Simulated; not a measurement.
# La3LuO6: the cell at several levels of theory

Aim: relax La3LuO6 (A-type host) with PBE and r2SCAN and see how far the functionals disagree on the cell. This is a trial cell built on a prototype, not taken from a measured structure, and it needn't be the compound's ground state.

Program: an electronic-structure code. PAW datasets, plane waves, zero pressure. No spin polarisation and no zero-point or thermal motion; the cell was built from a prototype and may be hypothetical.

### 1 The structure to begin with

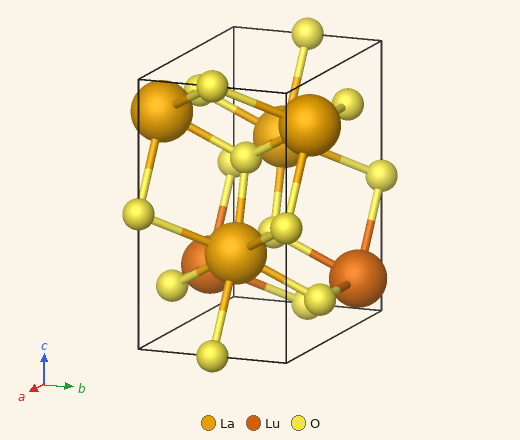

View slightly off an axis; lanthanum amber, lutetium orange, oxygen yellow.

Coordinates:

```cif
data_structure
_symmetry_space_group_name_H-M 'P 1'
_symmetry_Int_Tables_number 1
_cell_length_a 6.0286
_cell_length_b 3.8772
_cell_length_c 6.7155
_cell_angle_alpha 90.000
_cell_angle_beta 90.000
_cell_angle_gamma 90.000
_cell_volume 156.97
loop_
_atom_site_label
_atom_site_type_symbol
_atom_site_fract_x
_atom_site_fract_y
_atom_site_fract_z
_atom_site_occupancy
La1 La 0.75376 0.50000 0.33333 1
Lu1 Lu 0.24624 0.00000 0.16667 1
O1 O 0.35411 0.50000 0.33333 1
O2 O 0.64589 0.00000 0.16667 1
O3 O 0.00000 0.50000 0.00000 1
La2 La 0.75376 0.00000 0.83333 1
La3 La 0.24624 0.50000 0.66667 1
O4 O 0.35411 0.00000 0.83333 1
O5 O 0.64589 0.50000 0.66667 1
O6 O 0.00000 0.00000 0.50000 1
```

### 2 Relaxation with PBE

Input file input.yaml:

```yaml
crystal:
  lattice:
    - [6.0286087, 0.0, 0.0]
    - [0.0, 3.87717636, 0.0]
    - [0.0, 0.0, 6.71546645]
  atoms:
    - { symbol: La, position: [0.75376432, 0.5, 0.33333333] }
    - { symbol: Lu, position: [0.24623568, 0.0, 0.16666666] }
    - { symbol: O, position: [0.35410935, 0.5, 0.33333333] }
    - { symbol: O, position: [0.64589065, 0.0, 0.16666666] }
    - { symbol: O, position: [0.0, 0.5, 0.0] }
    - { symbol: La, position: [0.75376432, 0.0, 0.83333334] }
    - { symbol: La, position: [0.24623568, 0.5, 0.66666666] }
    - { symbol: O, position: [0.35410935, 0.0, 0.83333334] }
    - { symbol: O, position: [0.64589065, 0.5, 0.66666666] }
    - { symbol: O, position: [0.0, 0.0, 0.5] }
kpoints:
  mp_grid: { grid: [4, 6, 4] }
hamiltonian:
  xc: pbe
scf:
  occupations: { method: fermi_dirac, width: 0.02 }
relax:
  f_tol: 0.005
  cell: {}
```

On the command line:

```bash
dft run input.yaml --threads 2 --pin off --max-ram 20275MiB --backend cpu --events-out ev --progress --plain --runs-dir out
```

Log:

```text
Engine: dft, x86_64-unknown-linux-gnu
Pseudopotentials: kind: paw
Pseudopotential: La, paw, valence charge 11, recommended cutoff 420 eV (normal), La.paw
Pseudopotential: Lu, paw, valence charge 25, recommended cutoff 420 eV (normal), Lu.paw
Pseudopotential: O, paw, valence charge 6, recommended cutoff 420 eV (normal), O.paw
Functional definition: PBE
  parameter kappa = 0.804
  parameter beta = 0.06672455060314922
  exchange = pbe_x(kappa = kappa, mu = beta*pi^2/3)
  correlation = pbe_c(beta = beta)
Crystal: 10 atoms, lattice volume = 156.967 Å³
Basis set: ecut = 420 eV, 3063 PW (Γ), exchange–correlation on 90×54×90 points (8 copies of the dense FFT grid, shifted against one another)
Bands: 57, of which v1, the nominal top of the filled ones, is band 47 counted from 1 (46 counted from 0)
Symmetry: 2 space group operations
Space group: Pm (ITA 6), of the structure as read, at distance tolerance 5.4e-5 Å
k-points: 40 of 96 (time reversal used)
Non-local potential: La, projectors of the file, l = 0: 3, l = 1: 2, l = 2: 2, l = 3: 3
Non-local potential: Lu, projectors of the file, l = 0: 3, l = 1: 2, l = 2: 2, l = 3: 3
Non-local potential: O, projectors of the file, l = 0: 2, l = 1: 2, l = 2: 1
PAW form: soft (Blöchl's): semilocal exchange-correlation on the pseudo side does not see the compensation charge
PAW one-centre angular grid: La, 590 points (default); XC on 64 Gauss nodes
PAW one-centre angular grid: Lu, 590 points (default); XC on 64 Gauss nodes
PAW one-centre angular grid: O, 110 points (default); XC on 64 Gauss nodes
Initial density: superposition of atomic densities (neutral atoms: chi_scale 0, normalization atom), corrected by the library's trained network
Initial wavefunctions: pseudopotential atomic-orbital guess
Functional: x = pbe(κ = 0.804, μ = 0.2195149727645171), c = pbe(β = 0.06672455060314922)
SCF iter   1: F=—  HF=-36905.865478 eV  |F-HF|=—  |Δ(HF+E_count)|=         —  Δρ=2.69e-3  dr2=1.69e-2  ethr=1.77e-3  ⟨swp⟩=8.9  Hψ=11950  notcnv=0  defer=1
preconditioner: auto → Resta (q_TF=auto, 2.505 Å⁻¹)  ε∞=5.6  [insulator: Δε(μ)=3.740 eV  Ē_g=12.852 eV  σ=0.020 eV  W_gap=1.00  n_scr=42 (ndim 8)  ℏωp=27.5 eV  f_vac=0.030  D(μ)=0.00/eV (n_scr^D=0)  ε∞_Penn≈5.6]
SCF iter   2: F=—  HF=-36905.857626 eV  |F-HF|=—  |Δ(HF+E_count)|=   7.85e-3  Δρ=1.57e-3  dr2=4.19e-3  ethr=1.80e-5  ⟨swp⟩=4.8  Hψ=5937  notcnv=0  defer=199
SCF iter   3: F=—  HF=-36905.857895 eV  |F-HF|=—  |Δ(HF+E_count)|=   2.69e-4  Δρ=7.30e-4  dr2=1.37e-3  ethr=4.46e-6  ⟨swp⟩=2.5  Hψ=3837  notcnv=0  defer=199
SCF iter   4: F=—  HF=-36905.857920 eV  |F-HF|=—  |Δ(HF+E_count)|=   2.44e-5  Δρ=2.72e-4  dr2=1.22e-4  ethr=1.46e-6  ⟨swp⟩=4.3  Hψ=4355  notcnv=0  defer=199
SCF iter   5: F=—  HF=-36905.857905 eV  |F-HF|=—  |Δ(HF+E_count)|=   1.46e-5  Δρ=1.35e-4  dr2=2.74e-5  ethr=1.30e-7  ⟨swp⟩=3.0  Hψ=4697  notcnv=0  defer=199
SCF iter   6: F=—  HF=-36905.857823 eV  |F-HF|=—  |Δ(HF+E_count)|=   8.18e-5  Δρ=7.62e-5  dr2=9.66e-6  ethr=2.91e-8  ⟨swp⟩=2.9  Hψ=4607  notcnv=0  defer=199
SCF iter   7: F=—  HF=-36905.857824 eV  |F-HF|=—  |Δ(HF+E_count)|=   6.28e-7  Δρ=3.65e-5  dr2=1.96e-6  ethr=1.03e-8  ⟨swp⟩=2.0  Hψ=3933  notcnv=0  defer=199
SCF iter   8: F=—  HF=-36905.857825 eV  |F-HF|=—  |Δ(HF+E_count)|=   4.45e-7  Δρ=1.35e-5  dr2=2.76e-7  ethr=2.09e-9  ⟨swp⟩=2.1  Hψ=3392  notcnv=0  defer=199
SCF iter   9: F=-36905.857825 eV  HF=-36905.857825 eV  |F-HF|=1.40e-8  |Δ(HF+E_count)|=   3.79e-7  Δρ=4.68e-6  dr2=3.36e-8  ethr=1.06e-10  ⟨swp⟩=6.5  Hψ=11833  notcnv=0
SCF 1 converged in 9 iterations: F = -36905.857825 eV  dr2 = 3.36e-8
relax step   1: F+E_penalty+E_count = -36905.85782491 eV  Δ(F+E_penalty+E_count) = +0.000e0 eV  max|allowed force component| = 1.368e0 eV/Å  Δτ_max = 0.0000 Å  P = +0.487 GPa  Ω = 156.967 Å³  (9 SCF iters, dr2 threshold 1.00e-7 eV, accepted)
[... from here on, the SCF cycles and remarks between the steps are left out ...]
relax step   2: F+E_penalty+E_count = -36906.07983672 eV  Δ(F+E_penalty+E_count) = -2.220e-1 eV  max|allowed force component| = 9.907e-1 eV/Å  Δτ_max = 0.1951 Å  P = -1.388 GPa  Ω = 158.958 Å³  energy of the carried Pulay correction = -5.709e-3 eV  (10 SCF iters, dr2 threshold 1.00e-6 eV, accepted)
relax step   3: F+E_penalty+E_count = -36906.23893346 eV  Δ(F+E_penalty+E_count) = -1.591e-1 eV  max|allowed force component| = 4.385e-1 eV/Å  Δτ_max = 0.1223 Å  P = -0.502 GPa  Ω = 157.640 Å³  energy of the carried Pulay correction = -1.938e-3 eV  (8 SCF iters, dr2 threshold 1.00e-6 eV, accepted)
relax step   4: F+E_penalty+E_count = -36906.27603191 eV  Δ(F+E_penalty+E_count) = -3.710e-2 eV  max|allowed force component| = 2.521e-1 eV/Å  Δτ_max = 0.0986 Å  P = -0.987 GPa  Ω = 159.100 Å³  energy of the carried Pulay correction = -6.113e-3 eV  (9 SCF iters, dr2 threshold 1.00e-6 eV, accepted)
relax step   5: F+E_penalty+E_count = -36906.30182664 eV  Δ(F+E_penalty+E_count) = -2.579e-2 eV  max|allowed force component| = 1.194e-1 eV/Å  Δτ_max = 0.0529 Å  P = +0.325 GPa  Ω = 158.041 Å³  energy of the carried Pulay correction = -3.089e-3 eV  (8 SCF iters, dr2 threshold 1.00e-6 eV, accepted)
relax step   6: F+E_penalty+E_count = -36906.31316630 eV  Δ(F+E_penalty+E_count) = -1.134e-2 eV  max|allowed force component| = 9.736e-2 eV/Å  Δτ_max = 0.0616 Å  P = +0.091 GPa  Ω = 157.999 Å³  energy of the carried Pulay correction = -2.968e-3 eV  (8 SCF iters, dr2 threshold 1.00e-6 eV, accepted)
relax step   7: F+E_penalty+E_count = -36906.31514172 eV  Δ(F+E_penalty+E_count) = -1.975e-3 eV  max|allowed force component| = 3.994e-2 eV/Å  Δτ_max = 0.0356 Å  P = -0.130 GPa  Ω = 158.487 Å³  energy of the carried Pulay correction = -4.363e-3 eV  (8 SCF iters, dr2 threshold 7.08e-7 eV, accepted)
relax step   8: F+E_penalty+E_count = -36906.31809795 eV  Δ(F+E_penalty+E_count) = -2.956e-3 eV  max|allowed force component| = 4.382e-2 eV/Å  Δτ_max = 0.0262 Å  P = -0.005 GPa  Ω = 158.528 Å³  energy of the carried Pulay correction = -4.481e-3 eV  (8 SCF iters, dr2 threshold 3.42e-7 eV, accepted)
relax step   9: F+E_penalty+E_count = -36906.31831848 eV  Δ(F+E_penalty+E_count) = -2.205e-4 eV  max|allowed force component| = 7.322e-2 eV/Å  Δτ_max = 0.0334 Å  P = +0.069 GPa  Ω = 158.675 Å³  energy of the carried Pulay correction = -4.900e-3 eV  (8 SCF iters, dr2 threshold 1.20e-7 eV, accepted)
relax step  10: F+E_penalty+E_count = -36906.31911305 eV  Δ(F+E_penalty+E_count) = -7.946e-4 eV  max|allowed force component| = 2.211e-2 eV/Å  Δτ_max = 0.0106 Å  P = -0.058 GPa  Ω = 158.947 Å³  energy of the carried Pulay correction = -5.678e-3 eV  (7 SCF iters, dr2 threshold 3.35e-7 eV, accepted)
relax step  11: F+E_penalty+E_count = -36906.31923242 eV  Δ(F+E_penalty+E_count) = -1.194e-4 eV  max|allowed force component| = 1.111e-2 eV/Å  Δτ_max = 0.0066 Å  P = +0.006 GPa  Ω = 158.962 Å³  energy of the carried Pulay correction = -5.719e-3 eV  (8 SCF iters, dr2 threshold 3.06e-8 eV, accepted)
relax step  12: F+E_penalty+E_count = -36906.31915065 eV  Δ(F+E_penalty+E_count) = +8.177e-5 eV  max|allowed force component| = 2.606e-3 eV/Å  Δτ_max = 0.0044 Å  P = +0.003 GPa  Ω = 159.003 Å³  energy of the carried Pulay correction = -5.837e-3 eV  (8 SCF iters, dr2 threshold 7.72e-9 eV, accepted)
relax step  13: F+E_penalty+E_count = -36906.33016275 eV  Δ(F+E_penalty+E_count) = -1.101e-2 eV  max|allowed force component| = 2.765e-3 eV/Å  Δτ_max = 0.0000 Å  P = +0.126 GPa  Ω = 159.003 Å³  stress off target by 2.64e-1 GPa  SCF on the basis re-selected at this cell (its energy is not comparable with the rows above)  (8 SCF iters)
relax step  14: F+E_penalty+E_count = -36906.32993441 eV  Δ(F+E_penalty+E_count) = +2.283e-4 eV  max|allowed force component| = 2.046e-2 eV/Å  Δτ_max = 0.0389 Å  P = +0.002 GPa  Ω = 159.734 Å³  energy of the carried Pulay correction = -2.215e-3 eV  (9 SCF iters, dr2 threshold 1.75e-7 eV, accepted)
relax step  15: F+E_penalty+E_count = -36906.32927582 eV  Δ(F+E_penalty+E_count) = +6.586e-4 eV  max|allowed force component| = 2.698e-2 eV/Å  Δτ_max = 0.0242 Å  P = +0.017 GPa  Ω = 160.018 Å³  energy of the carried Pulay correction = -3.108e-3 eV  (9 SCF iters, dr2 threshold 2.62e-8 eV, accepted)
relax step  16: F+E_penalty+E_count = -36906.32922675 eV  Δ(F+E_penalty+E_count) = +4.907e-5 eV  max|allowed force component| = 4.638e-3 eV/Å  Δτ_max = 0.0025 Å  P = -0.005 GPa  Ω = 160.069 Å³  energy of the carried Pulay correction = -3.261e-3 eV  (6 SCF iters, dr2 threshold 4.55e-8 eV, accepted)
relax step  17: F+E_penalty+E_count = -36906.33369439 eV  Δ(F+E_penalty+E_count) = -4.468e-3 eV  max|allowed force component| = 4.646e-3 eV/Å  Δτ_max = 0.0000 Å  P = +0.009 GPa  Ω = 160.069 Å³  stress off target by 7.28e-2 GPa  SCF on the basis re-selected at this cell (its energy is not comparable with the rows above)  (8 SCF iters)
relax step  18: F+E_penalty+E_count = -36906.33324747 eV  Δ(F+E_penalty+E_count) = +4.469e-4 eV  max|allowed force component| = 3.385e-3 eV/Å  Δτ_max = 0.0145 Å  P = +0.002 GPa  Ω = 160.302 Å³  energy of the carried Pulay correction = -6.884e-4 eV  (9 SCF iters, dr2 threshold 1.33e-8 eV, accepted)
relax step  19: F+E_penalty+E_count = -36906.33299736 eV  Δ(F+E_penalty+E_count) = +2.501e-4 eV  max|allowed force component| = 4.898e-3 eV/Å  Δτ_max = 0.0060 Å  P = +0.004 GPa  Ω = 160.391 Å³  energy of the carried Pulay correction = -9.525e-4 eV  (12 SCF iters, accepted)
relax step  20: F+E_penalty+E_count = -36906.33400976 eV  Δ(F+E_penalty+E_count) = -1.012e-3 eV  max|allowed force component| = 4.747e-3 eV/Å  Δτ_max = 0.0000 Å  P = +0.007 GPa  Ω = 160.391 Å³  stress off target by 2.92e-2 GPa  SCF on the basis re-selected at this cell (its energy is not comparable with the rows above)  (6 SCF iters)
basis re-selected at this cell: Δ(F+E_penalty+E_count) = -1.012e-3 eV, ΔP = +0.003 GPa vs the last step (what re-selecting the basis moved, of the pressure what is left beyond the Pulay correction that the steps carried, after the strain that the cell walked since its last selection, with what the two solves' SCF thresholds leave and, on support functions, any second-order correction that the steps lacked; it is no measure of the basis error at this ecutwfc). This SCF's stress stands 2.92e-2 GPa from its target on what of the cell is left free (relax.cell.stress_tol is 5.00e-2 GPa) and its largest allowed force component is 4.75e-3 eV/Å (relax.f_tol is 5.00e-3 eV/Å): within both
SCF converged after 6 iterations
Free energy (F): -36906.334010 eV
Harris-Foulkes:  -36906.334010 eV  (|F-HF|=1.67e-10)
Internal energy: -36906.334010 eV  (E = F + TS)
E sigma→0 (E₀):  -36906.334010 eV
Fermi energy:    11.856887 eV
--- Per-component energies (eV) ---
  E_band       = -6.112253
  E_kinetic    = 2050.071047
  E_local      = -10880.619317  (includes V_loc(G=0)·N_el)
  E_nonlocal   = 1153.331352
  E_hartree    = 4499.232581
  E_xc         = -1085.338082
  E_vxc        = -1274.143690  (∫ρ·V_xc dr)
  E_paw        = -24572.809856  (= ΣΔE_a)
  E_vpaw       = -53.231738  (= ΣTr[D̂ρ^β])
  E_aug_tail   = 0.014522  (compensation charges beyond the density's cutoff)
  E_ewald      = -8070.216258
  E_smearing   = -0.000000  (= −TS)
  E_closure    = 0.000000  (closes the sum)
  Σ components = -36906.334010   (vs F -36906.334010, Δ=0.00e0)
--- Forces (eV/Å), atoms counted from 1 ---
  atom   1  La     0.00224984    -0.00000000     0.00139188
  atom   2  Lu    -0.00174024    -0.00000000    -0.00474649
  atom   3  O      0.00120097     0.00000000     0.00001706
  atom   4  O     -0.00118598    -0.00000000     0.00179556
  atom   5  O      0.00048083    -0.00000000    -0.00050316
  atom   6  La    -0.00040203    -0.00000000     0.00026380
  atom   7  La     0.00174910     0.00000000     0.00082301
  atom   8  O     -0.00295318    -0.00000000     0.00043121
  atom   9  O     -0.00114579    -0.00000000    -0.00008430
  atom  10  O      0.00174356    -0.00000000     0.00061678
  max |Σ_I F_I| component: 5.34e-6 eV/Å
--- Stress (GPa, compression-positive) ---
        0.015518      -0.000000       0.023309
       -0.000000       0.016124       0.000000
        0.023309       0.000000      -0.010451
  P = ⅓ Tr σ = 0.0071 GPa (0.071 kbar)
--- Relaxed structure (17 steps of the walk, 17 accepted, 3 SCFs on fresh bases) ---
  F+E_penalty+E_count = -36906.33400976 eV   max|allowed force component| = 4.747e-3 eV/Å   (the final SCF, on the basis selected at the relaxed cell)
  cell:  # Å, volume = 160.3915 Å³
    - [6.179458597271167, -3.3525463395751604e-17, 0.16732145173400376]
    - [-2.156121596282297e-17, 3.9743665028119253, -1.1947039895037528e-17]
    - [0.1863848943264466, -2.0692880112354768e-17, 6.5357958555893285]
  atoms:
    - { symbol: La, position: [0.7767585624197071, 0.5, 0.318363692851433] }
    - { symbol: Lu, position: [0.2852608512102448, -6.73684548759029e-18, 0.19205985885491197] }
    - { symbol: O, position: [0.33970833849055293, 0.5, 0.31377733288581017] }
    - { symbol: O, position: [0.6382136965619598, 1.3252587374664688e-18, 0.18185535594925556] }
    - { symbol: O, position: [-0.0370463929359981, 0.5, -0.02276101620430871] }
    - { symbol: La, position: [0.7523153163377247, 2.501389098617479e-19, 0.8287772894153892] }
    - { symbol: La, position: [0.24847231840802425, 0.5, 0.6799911069157542] }
    - { symbol: O, position: [0.3431115321418751, 1.8985336210747767e-18, 0.861562727367767] }
    - { symbol: O, position: [0.6348948990543924, 0.5, 0.660304873323489] }
    - { symbol: O, position: [0.018310878311516534, -3.160974163628301e-18, 0.4860687586404986] }
```

Run time: 6.2 min. Hardware: 2 threads of AMD EPYC 7R13 (Zen 3), shared host; peak memory 0.92 GiB.

Step by step:

```
step  energy change (meV/atom)  largest force (eV/Å)  pressure (GPa)  volume (Å³/atom)
   1                       0.0                1.3682            0.49            15.697
   2                     -22.2                0.9907           -1.39            15.896
   3                     -38.1                0.4385           -0.50            15.764
   4                     -41.8                0.2521           -0.99            15.910
   5                     -44.4                0.1194            0.33            15.804
   6                     -45.5                0.0974            0.09            15.800
   7                     -45.7                0.0399           -0.13            15.849
   8                     -46.0                0.0438           -0.01            15.853
   9                     -46.0                0.0732            0.07            15.867
  10                     -46.1                0.0221           -0.06            15.895
  11                     -46.1                0.0111            0.01            15.896
  12                     -46.1                0.0026            0.00            15.900
  13                     -47.2                0.0028            0.13            15.900
  14                     -47.2                0.0205            0.00            15.973
  15                     -47.1                0.0270            0.02            16.002
  16                     -47.1                0.0046           -0.01            16.007
  17                     -47.6                0.0046            0.01            16.007
  18                     -47.5                0.0034            0.00            16.030
  19                     -47.5                0.0049            0.00            16.039
  20                     -47.6                0.0047            0.01            16.039
```

Steps 13, 17, 20 solve the same cell on a plane-wave basis chosen anew, so the energy can jump there without a move.

The table lists every geometry solved, with passes on a fresh basis, whose energies don't compare exactly with the rows above.

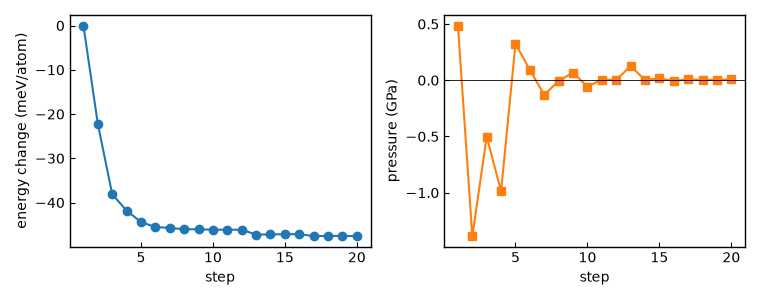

Energy and pressure along the relaxation.

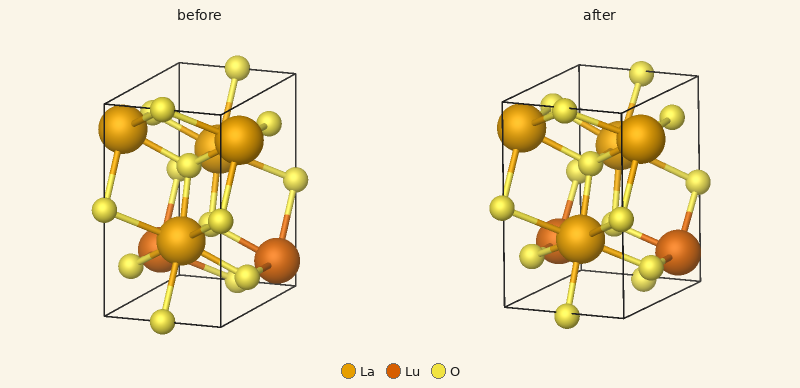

Before and after, at one scale.

|  | before | after | change |
| --- | --- | --- | --- |
| a (Å) | 6.029 | 6.182 | +2.54 % |
| b (Å) | 3.877 | 3.974 | +2.51 % |
| c (Å) | 6.715 | 6.538 | -2.64 % |
| β (°) | 90.000 | 93.185 | +3.54 % |
| volume (Å³/atom) | 15.697 | 16.039 | +2.18 % |
| shortest distance (Å) | 2.331 | 2.171 | -6.88 % |
| space group | Pm | Pm | same |

(Part 1 of 2 ends here.)
